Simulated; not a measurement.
# An F vacancy in rutile ZnF2, 71 atoms, charge +1, part 2 of 2

PAW. Earlier steps stand in the parts before.

## (3) HSE06 on the final geometry

The input, in.yaml:

```yaml
crystal:
  lattice:
    - [9.434236, 0.000000, 0.000000]
    - [0.000000, 9.434236, 0.000000]
    - [0.000000, 0.000000, 9.385863]
  atoms:
    - { symbol: Zn, position: [0.994224, 0.005956, 0.999855] }
    - { symbol: Zn, position: [0.005270, 0.994882, 0.331281] }
    - { symbol: Zn, position: [0.005305, 0.994913, 0.668450] }
    - { symbol: Zn, position: [0.000177, 0.499055, 0.999840] }
    - { symbol: Zn, position: [0.000542, 0.500461, 0.333554] }
    - { symbol: Zn, position: [0.000473, 0.500523, 0.666134] }
    - { symbol: Zn, position: [0.501210, 0.000196, 0.999837] }
    - { symbol: Zn, position: [0.499834, 0.999730, 0.333555] }
    - { symbol: Zn, position: [0.499724, 0.999792, 0.666137] }
    - { symbol: Zn, position: [0.503845, 0.496297, 0.999938] }
    - { symbol: Zn, position: [0.486652, 0.513448, 0.318646] }
    - { symbol: Zn, position: [0.486728, 0.513524, 0.681131] }
    - { symbol: Zn, position: [0.250754, 0.249293, 0.166388] }
    - { symbol: Zn, position: [0.250277, 0.249239, 0.499830] }
    - { symbol: Zn, position: [0.250887, 0.249464, 0.833262] }
    - { symbol: Zn, position: [0.246184, 0.754292, 0.164437] }
    - { symbol: Zn, position: [0.251894, 0.748243, 0.499904] }
    - { symbol: Zn, position: [0.246050, 0.754107, 0.835407] }
    - { symbol: Zn, position: [0.748894, 0.251493, 0.167730] }
    - { symbol: Zn, position: [0.766556, 0.233730, 0.499821] }
    - { symbol: Zn, position: [0.748831, 0.251458, 0.831875] }
    - { symbol: Zn, position: [0.750720, 0.749248, 0.166367] }
    - { symbol: Zn, position: [0.751049, 0.749992, 0.499831] }
    - { symbol: Zn, position: [0.750854, 0.749368, 0.833280] }
    - { symbol: F, position: [0.150085, 0.153105, 0.999751] }
    - { symbol: F, position: [0.154341, 0.152104, 0.332723] }
    - { symbol: F, position: [0.154383, 0.152101, 0.667055] }
    - { symbol: F, position: [0.146948, 0.654502, 0.000036] }
    - { symbol: F, position: [0.157599, 0.648766, 0.333747] }
    - { symbol: F, position: [0.157670, 0.648614, 0.666036] }
    - { symbol: F, position: [0.651012, 0.154898, 0.999873] }
    - { symbol: F, position: [0.648096, 0.160242, 0.340225] }
    - { symbol: F, position: [0.648027, 0.160531, 0.659290] }
    - { symbol: F, position: [0.653310, 0.650508, 0.999812] }
    - { symbol: F, position: [0.650706, 0.644208, 0.336157] }
    - { symbol: F, position: [0.650960, 0.644081, 0.663705] }
    - { symbol: F, position: [0.349864, 0.346650, 0.999887] }
    - { symbol: F, position: [0.356052, 0.349339, 0.336040] }
    - { symbol: F, position: [0.356153, 0.349263, 0.663617] }
    - { symbol: F, position: [0.345926, 0.853231, 0.999807] }
    - { symbol: F, position: [0.351674, 0.842531, 0.333850] }
    - { symbol: F, position: [0.351601, 0.842494, 0.666004] }
    - { symbol: F, position: [0.845642, 0.349005, 0.999739] }
    - { symbol: F, position: [0.839851, 0.352146, 0.340320] }
    - { symbol: F, position: [0.840022, 0.352141, 0.659416] }
    - { symbol: F, position: [0.847280, 0.849908, 0.999893] }
    - { symbol: F, position: [0.848122, 0.845807, 0.332519] }
    - { symbol: F, position: [0.848214, 0.845770, 0.666992] }
    - { symbol: F, position: [0.098057, 0.400756, 0.168214] }
    - { symbol: F, position: [0.097542, 0.399830, 0.499815] }
    - { symbol: F, position: [0.098187, 0.400923, 0.831492] }
    - { symbol: F, position: [0.096714, 0.903878, 0.163904] }
    - { symbol: F, position: [0.101373, 0.898679, 0.499882] }
    - { symbol: F, position: [0.096559, 0.903658, 0.835836] }
    - { symbol: F, position: [0.596308, 0.404161, 0.170882] }
    - { symbol: F, position: [0.596185, 0.404070, 0.828924] }
    - { symbol: F, position: [0.599423, 0.902161, 0.168154] }
    - { symbol: F, position: [0.600545, 0.902776, 0.499919] }
    - { symbol: F, position: [0.599619, 0.902328, 0.831455] }
    - { symbol: F, position: [0.403608, 0.098768, 0.167827] }
    - { symbol: F, position: [0.400677, 0.096098, 0.499858] }
    - { symbol: F, position: [0.403784, 0.098889, 0.831871] }
    - { symbol: F, position: [0.397087, 0.603065, 0.155217] }
    - { symbol: F, position: [0.412179, 0.587934, 0.499912] }
    - { symbol: F, position: [0.397061, 0.602954, 0.844593] }
    - { symbol: F, position: [0.899943, 0.100356, 0.170934] }
    - { symbol: F, position: [0.911141, 0.089011, 0.499844] }
    - { symbol: F, position: [0.899711, 0.100112, 0.828750] }
    - { symbol: F, position: [0.901177, 0.596258, 0.167811] }
    - { symbol: F, position: [0.904144, 0.599612, 0.499804] }
    - { symbol: F, position: [0.901343, 0.596435, 0.831912] }
  symmetry: { detect: false }
kpoints:
  mp_grid: { grid: [1, 1, 1], shift: [0.25, 0.25, 0.25] }
hamiltonian:
  xc: hse06
total_charge: 1
scf:
  occupations: { method: fermi_dirac, width: 0.01 }
output:
  forces: true
  eigenvalues: true
  populations: true
  charged_corrections: { epsilon: 9 }
  eigenstates: { kpoints: [[0.25, 0.25, 0.25]], e_range: [-6.0, 6.0], localisation: true }
```

Command:

```sh
$ dft run in.yaml --threads 8 --pin off --max-ram 118750MiB --runs-dir r --events-out ev --progress --plain --backend cuda --devices 0, --max-vram 170GiB
```

Only the run's report was kept, not its log:

```
                   item             value
            plane waves             16327
               k points                 1
                  bands               379
              electrons               616
         SCF iterations                16
   outer exchange loops                 2
       free energy (eV)      -117683.1445
E at zero smearing (eV)      -117683.1445
      Fermi energy (eV)             4.980
   largest force (eV/Å)  0.065 on atom 67
     monopole term (eV)             0.241
```

It took 16 s on 1 × NVIDIA GB200 with 8 threads of Arm Neoverse-V2, shared host; peak host memory 3.3 GiB.

At the single k point (¼, ¼, ¼) the filled levels end at 1.746 eV and the empty ones begin at 8.213 eV, a spacing of 6.47 eV. This point lies off Γ, so the spacing can exceed the gap by much.

Frontier states and how far they spread:

```
level (eV)  spin  filling  atoms sharing it  main element  its share  largest atom
     -0.29  both     2.00              51.1             F       0.65             –
     -0.25  both     2.00              53.2             F       0.64             –
     -0.22  both     2.00              30.1             F       0.64             –
     -0.14  both     2.00              29.9             F       0.65             –
     -0.12  both     2.00              48.9             F       0.62             –
     -0.10  both     2.00              40.6             F       0.64             –
      0.00  both     2.00              31.9             F       0.66             –
      6.47  both     0.00              42.8             F       0.55             –
```

Forces by HSE06 reach 0.06 eV/Å at most on these atoms (on F67).

## (4) The band

in.yaml, as its differences from that of step 3:

```diff
@@ -81,3 +81,3 @@
 hamiltonian:
-  xc: hse06
+  xc: pbesol
 total_charge: 1
@@ -85,7 +85,78 @@
   occupations: { method: fermi_dirac, width: 0.01 }
-output:
-  forces: true
-  eigenvalues: true
-  populations: true
-  charged_corrections: { epsilon: 9 }
-  eigenstates: { kpoints: [[0.25, 0.25, 0.25]], e_range: [-6.0, 6.0], localisation: true }
+neb:
+  images: 5
+  f_tol: 0.06
+  max_iterations: 90
+  relax_end_points: true
+  final_atoms:
+    - { symbol: Zn, position: [0.994224, 0.005956, 0.999855] }
+    - { symbol: Zn, position: [0.005270, 0.994882, 0.331281] }
+    - { symbol: Zn, position: [0.005305, 0.994913, 0.668450] }
+    - { symbol: Zn, position: [0.000177, 0.499055, 0.999840] }
+    - { symbol: Zn, position: [0.000542, 0.500461, 0.333554] }
+    - { symbol: Zn, position: [0.000473, 0.500523, 0.666134] }
+    - { symbol: Zn, position: [0.501210, 0.000196, 0.999837] }
+    - { symbol: Zn, position: [0.499834, 0.999730, 0.333555] }
+    - { symbol: Zn, position: [0.499724, 0.999792, 0.666137] }
+    - { symbol: Zn, position: [0.503845, 0.496297, 0.999938] }
+    - { symbol: Zn, position: [0.486652, 0.513448, 0.318646] }
+    - { symbol: Zn, position: [0.486728, 0.513524, 0.681131] }
+    - { symbol: Zn, position: [0.250754, 0.249293, 0.166388] }
+    - { symbol: Zn, position: [0.250277, 0.249239, 0.499830] }
+    - { symbol: Zn, position: [0.250887, 0.249464, 0.833262] }
+    - { symbol: Zn, position: [0.246184, 0.754292, 0.164437] }
+    - { symbol: Zn, position: [0.251894, 0.748243, 0.499904] }
+    - { symbol: Zn, position: [0.246050, 0.754107, 0.835407] }
+    - { symbol: Zn, position: [0.748894, 0.251493, 0.167730] }
+    - { symbol: Zn, position: [0.766556, 0.233730, 0.499821] }
+    - { symbol: Zn, position: [0.748831, 0.251458, 0.831875] }
+    - { symbol: Zn, position: [0.750720, 0.749248, 0.166367] }
+    - { symbol: Zn, position: [0.751049, 0.749992, 0.499831] }
+    - { symbol: Zn, position: [0.750854, 0.749368, 0.833280] }
+    - { symbol: F, position: [0.150085, 0.153105, 0.999751] }
+    - { symbol: F, position: [0.154341, 0.152104, 0.332723] }
+    - { symbol: F, position: [0.154383, 0.152101, 0.667055] }
+    - { symbol: F, position: [0.146948, 0.654502, 0.000036] }
+    - { symbol: F, position: [0.157599, 0.648766, 0.333747] }
+    - { symbol: F, position: [0.157670, 0.648614, 0.666036] }
+    - { symbol: F, position: [0.651012, 0.154898, 0.999873] }
+    - { symbol: F, position: [0.648096, 0.160242, 0.340225] }
+    - { symbol: F, position: [0.648027, 0.160531, 0.659290] }
+    - { symbol: F, position: [0.653310, 0.650508, 0.999812] }
+    - { symbol: F, position: [0.650706, 0.644208, 0.336157] }
+    - { symbol: F, position: [0.650960, 0.644081, 0.663705] }
+    - { symbol: F, position: [0.349864, 0.346650, 0.999887] }
+    - { symbol: F, position: [0.356052, 0.349339, 0.336040] }
+    - { symbol: F, position: [0.356153, 0.349263, 0.663617] }
+    - { symbol: F, position: [0.345926, 0.853231, 0.999807] }
+    - { symbol: F, position: [0.351674, 0.842531, 0.333850] }
+    - { symbol: F, position: [0.351601, 0.842494, 0.666004] }
+    - { symbol: F, position: [0.845642, 0.349005, 0.999739] }
+    - { symbol: F, position: [0.598080, 0.401920, 0.500000] }
+    - { symbol: F, position: [0.840022, 0.352141, 0.659416] }
+    - { symbol: F, position: [0.847280, 0.849908, 0.999893] }
+    - { symbol: F, position: [0.848122, 0.845807, 0.332519] }
+    - { symbol: F, position: [0.848214, 0.845770, 0.666992] }
+    - { symbol: F, position: [0.098057, 0.400756, 0.168214] }
+    - { symbol: F, position: [0.097542, 0.399830, 0.499815] }
+    - { symbol: F, position: [0.098187, 0.400923, 0.831492] }
+    - { symbol: F, position: [0.096714, 0.903878, 0.163904] }
+    - { symbol: F, position: [0.101373, 0.898679, 0.499882] }
+    - { symbol: F, position: [0.096559, 0.903658, 0.835836] }
+    - { symbol: F, position: [0.596308, 0.404161, 0.170882] }
+    - { symbol: F, position: [0.596185, 0.404070, 0.828924] }
+    - { symbol: F, position: [0.599423, 0.902161, 0.168154] }
+    - { symbol: F, position: [0.600545, 0.902776, 0.499919] }
+    - { symbol: F, position: [0.599619, 0.902328, 0.831455] }
+    - { symbol: F, position: [0.403608, 0.098768, 0.167827] }
+    - { symbol: F, position: [0.400677, 0.096098, 0.499858] }
+    - { symbol: F, position: [0.403784, 0.098889, 0.831871] }
+    - { symbol: F, position: [0.397087, 0.603065, 0.155217] }
+    - { symbol: F, position: [0.412179, 0.587934, 0.499912] }
+    - { symbol: F, position: [0.397061, 0.602954, 0.844593] }
+    - { symbol: F, position: [0.899943, 0.100356, 0.170934] }
+    - { symbol: F, position: [0.911141, 0.089011, 0.499844] }
+    - { symbol: F, position: [0.899711, 0.100112, 0.828750] }
+    - { symbol: F, position: [0.901177, 0.596258, 0.167811] }
+    - { symbol: F, position: [0.904144, 0.599612, 0.499804] }
+    - { symbol: F, position: [0.901343, 0.596435, 0.831912] }
```

Command:

```sh
$ dft run in.yaml --threads 8 --pin off --max-ram 118750MiB --runs-dir r --events-out ev --progress --plain --backend cuda --devices 0, --max-vram 170GiB
```

The log of this run was not kept. Its report gave:

```
                           item             value
                    plane waves             16327
                       k points                 1
                          bands               379
                      electrons               616
SCF iterations of the last step                 6
               free energy (eV)      -116397.7992
        E at zero smearing (eV)      -116397.7992
              Fermi energy (eV)             5.400
           largest force (eV/Å)  0.024 on atom 20
```

Run time: 20 s. Hardware: 1 × NVIDIA GB200 with 8 threads of Arm Neoverse-V2, shared host; peak host memory 2.4 GiB.

The converged band, image by image:

```
image  path (Å)  energy (eV)  F44: x      y  z (Å)
    0      0.00        0.000   7.923  3.323  3.195
    1      0.48        0.096   7.628  3.483  3.290
    2      0.97        0.387   7.255  3.596  3.421
    3      1.45        0.547   6.875  3.695  3.590
    4      2.05        0.427   6.474  3.806  3.951
    5      2.64        0.196   6.093  3.837  4.345
    6      3.24       -0.002   5.721  3.782  4.664
```

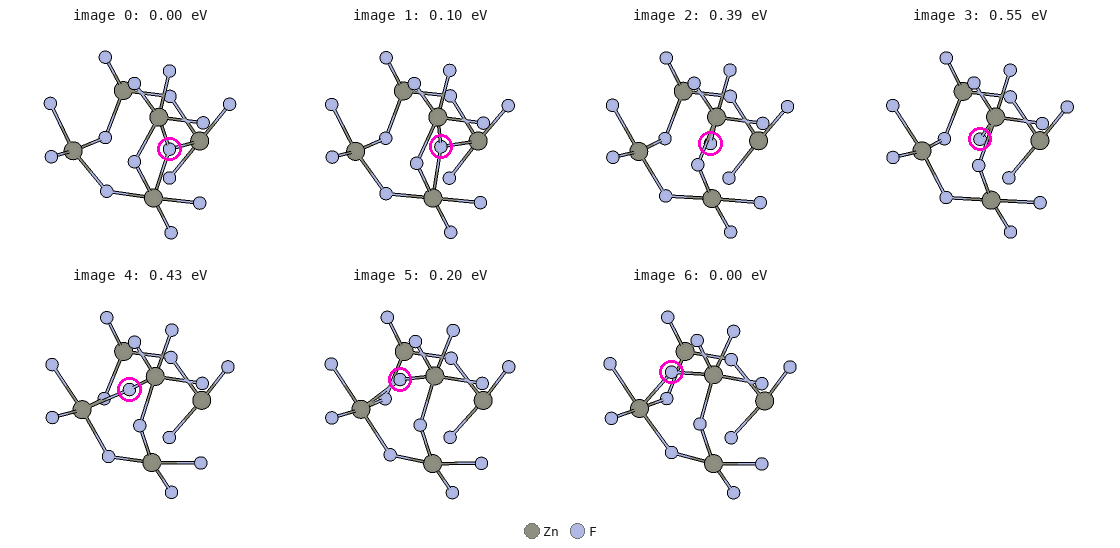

The atoms about the path in each image; F44 is ringed.

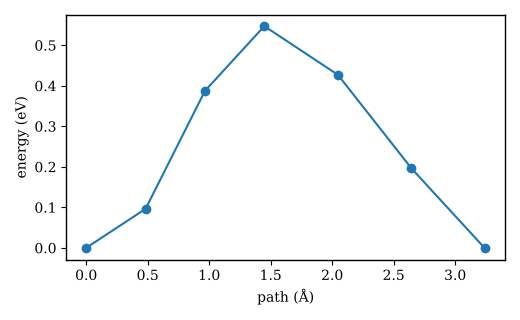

Energy along the path.

At the highest image the nearest atoms to F44 are Zn20 at 1.91 Å, Zn11 at 2.28 Å, Zn19 at 2.48 Å, F55 at 2.53 Å, F32 at 2.53 Å.

The barrier read from these images is 0.55 eV, at the single k point (¼, ¼, ¼) in a cell of 71 atoms.

## (5) HSE06 single point

The input, in.yaml:

```yaml
crystal:
  lattice:
    - [9.434236, 0.000000, 0.000000]
    - [0.000000, 9.434236, 0.000000]
    - [0.000000, 0.000000, 9.385863]
  atoms:
    - { symbol: Zn, position: [0.997035, 0.006996, 0.002461] }
    - { symbol: Zn, position: [0.006980, 0.997158, 0.332902] }
    - { symbol: Zn, position: [0.003016, 0.000282, 0.667906] }
    - { symbol: Zn, position: [0.997792, 0.496042, 0.003125] }
    - { symbol: Zn, position: [0.004719, 0.513479, 0.336208] }
    - { symbol: Zn, position: [0.997791, 0.498065, 0.667556] }
    - { symbol: Zn, position: [0.496856, 0.997362, 0.997827] }
    - { symbol: Zn, position: [0.498217, 0.996567, 0.332658] }
    - { symbol: Zn, position: [0.496642, 0.997907, 0.667057] }
    - { symbol: Zn, position: [0.497269, 0.503555, 0.998627] }
    - { symbol: Zn, position: [0.518032, 0.495790, 0.324181] }
    - { symbol: Zn, position: [0.488645, 0.514438, 0.678648] }
    - { symbol: Zn, position: [0.252993, 0.252665, 0.168306] }
    - { symbol: Zn, position: [0.251650, 0.251656, 0.499071] }
    - { symbol: Zn, position: [0.249160, 0.250238, 0.833626] }
    - { symbol: Zn, position: [0.253121, 0.750623, 0.165473] }
    - { symbol: Zn, position: [0.255551, 0.748242, 0.501271] }
    - { symbol: Zn, position: [0.239144, 0.750897, 0.835355] }
    - { symbol: Zn, position: [0.736622, 0.241019, 0.165534] }
    - { symbol: Zn, position: [0.752493, 0.232932, 0.505754] }
    - { symbol: Zn, position: [0.748921, 0.253993, 0.835153] }
    - { symbol: Zn, position: [0.750923, 0.753735, 0.165182] }
    - { symbol: Zn, position: [0.751111, 0.752886, 0.499684] }
    - { symbol: Zn, position: [0.751735, 0.750742, 0.833128] }
    - { symbol: F, position: [0.151141, 0.153964, 0.002440] }
    - { symbol: F, position: [0.157861, 0.151833, 0.333250] }
    - { symbol: F, position: [0.154150, 0.154503, 0.665937] }
    - { symbol: F, position: [0.148314, 0.648929, 0.004699] }
    - { symbol: F, position: [0.161172, 0.652748, 0.335616] }
    - { symbol: F, position: [0.158050, 0.643533, 0.663711] }
    - { symbol: F, position: [0.651319, 0.146779, 0.993775] }
    - { symbol: F, position: [0.659395, 0.137360, 0.333039] }
    - { symbol: F, position: [0.645076, 0.157466, 0.666187] }
    - { symbol: F, position: [0.654904, 0.651190, 0.998925] }
    - { symbol: F, position: [0.650947, 0.658994, 0.332035] }
    - { symbol: F, position: [0.654938, 0.644552, 0.664013] }
    - { symbol: F, position: [0.341579, 0.352702, 0.999382] }
    - { symbol: F, position: [0.361985, 0.347670, 0.337091] }
    - { symbol: F, position: [0.351929, 0.352012, 0.663628] }
    - { symbol: F, position: [0.343422, 0.849234, 0.998833] }
    - { symbol: F, position: [0.349380, 0.846007, 0.335100] }
    - { symbol: F, position: [0.348884, 0.840975, 0.667240] }
    - { symbol: F, position: [0.842668, 0.347427, 0.007352] }
    - { symbol: F, position: [0.728699, 0.391670, 0.382519] }
    - { symbol: F, position: [0.842009, 0.349674, 0.666876] }
    - { symbol: F, position: [0.848485, 0.852352, 0.001026] }
    - { symbol: F, position: [0.850648, 0.849882, 0.332575] }
    - { symbol: F, position: [0.847298, 0.850086, 0.666851] }
    - { symbol: F, position: [0.089909, 0.398255, 0.177198] }
    - { symbol: F, position: [0.086779, 0.395829, 0.493776] }
    - { symbol: F, position: [0.094327, 0.399716, 0.833937] }
    - { symbol: F, position: [0.097773, 0.902450, 0.165072] }
    - { symbol: F, position: [0.100382, 0.900349, 0.502377] }
    - { symbol: F, position: [0.094833, 0.903193, 0.834925] }
    - { symbol: F, position: [0.590249, 0.391297, 0.152127] }
    - { symbol: F, position: [0.593004, 0.405142, 0.828902] }
    - { symbol: F, position: [0.595493, 0.900710, 0.163890] }
    - { symbol: F, position: [0.597735, 0.901573, 0.502320] }
    - { symbol: F, position: [0.596315, 0.898905, 0.830868] }
    - { symbol: F, position: [0.404926, 0.100419, 0.166184] }
    - { symbol: F, position: [0.403617, 0.098243, 0.499931] }
    - { symbol: F, position: [0.399596, 0.097611, 0.832022] }
    - { symbol: F, position: [0.405908, 0.599040, 0.167789] }
    - { symbol: F, position: [0.420814, 0.584297, 0.495435] }
    - { symbol: F, position: [0.395495, 0.605294, 0.841109] }
    - { symbol: F, position: [0.903691, 0.109734, 0.174157] }
    - { symbol: F, position: [0.910643, 0.100952, 0.498377] }
    - { symbol: F, position: [0.902027, 0.102022, 0.831849] }
    - { symbol: F, position: [0.897632, 0.592829, 0.173027] }
    - { symbol: F, position: [0.906513, 0.603069, 0.500625] }
    - { symbol: F, position: [0.903620, 0.598505, 0.834949] }
  symmetry: { detect: false }
kpoints:
  mp_grid: { grid: [1, 1, 1], shift: [0.25, 0.25, 0.25] }
hamiltonian:
  xc: hse06
total_charge: 1
scf:
  occupations: { method: fermi_dirac, width: 0.01 }
output:
  forces: true
  eigenvalues: true
  populations: true
  charged_corrections: { epsilon: 9 }
  eigenstates: { kpoints: [[0.25, 0.25, 0.25]], e_range: [-6.0, 6.0], localisation: true }
```

Command:

```sh
$ dft run in.yaml --threads 8 --pin off --max-ram 118750MiB --runs-dir r --events-out ev --progress --plain --backend cuda --devices 0, --max-vram 170GiB
```

Only the run's report was kept, not its log:

```
                   item             value
            plane waves             16327
               k points                 1
                  bands               379
              electrons               616
         SCF iterations                16
   outer exchange loops                 2
       free energy (eV)      -117682.5658
E at zero smearing (eV)      -117682.5658
      Fermi energy (eV)             4.975
   largest force (eV/Å)  0.074 on atom 11
     monopole term (eV)             0.241
```

Run time: 16 s. Hardware: 1 × NVIDIA GB200 with 8 threads of Arm Neoverse-V2, shared host; peak host memory 3.3 GiB.

Spacing of the frontier levels at the single k point (¼, ¼, ¼): 6.51 eV (1.722 to 8.228 eV). This point lies off Γ, so the spacing can exceed the gap by much.

The states next to the gap (eigenstates.tsv), from the top filled level:

```
level (eV)  spin  filling  atoms sharing it  main element  its share  largest atom
     -0.25  both     2.00              27.9             F       0.66             –
     -0.23  both     2.00              46.7             F       0.64             –
     -0.21  both     2.00              42.5             F       0.65             –
     -0.11  both     2.00              40.4             F       0.64             –
     -0.10  both     2.00              41.4             F       0.64             –
     -0.09  both     2.00              47.1             F       0.65             –
      0.00  both     2.00              31.0             F       0.66             –
      6.51  both     0.00              54.4             F       0.56             –
```

## (6) What came out

What follows sums up all 2 parts.

| level | time | top filled to lowest empty (eV) |
| --- | --- | --- |
| PBEsol, relaxation | 3.5 s (GPU) | 3.92 |
| HSE06 | 16 s (GPU) | 6.47 |
| HSE06, at the band's top | 16 s (GPU) | 6.51 |

| quantity | value |
| --- | --- |
| relaxation | 5 recorded steps, 1.20 eV gained |
| largest shift | 0.25 Å (Zn20) |
| barrier forwards, backwards | 0.55, 0.55 eV |
| jump | F by 2.69 Å |
| band iterations | 8 |
| top less start by HSE06 | 0.58 eV |

**In words.** Relaxation gains 1.20 eV, with shifts up to 0.25 Å (Zn20). Part of this undoes the random shake of the start. The PBEsol barrier is 0.55 eV forwards and 0.55 eV back, about 21 times kT at 300 K, without charge corrections. The cell's size and k points aren't converged for it. The top is a first-order saddle. On the same two geometries HSE06 gives 0.58 eV. At the same k points, PBEsol gives a spacing 2.54 eV smaller than the 6.47 eV of HSE06. In a defect cell this spacing can involve defect levels, so it need not be the gap.
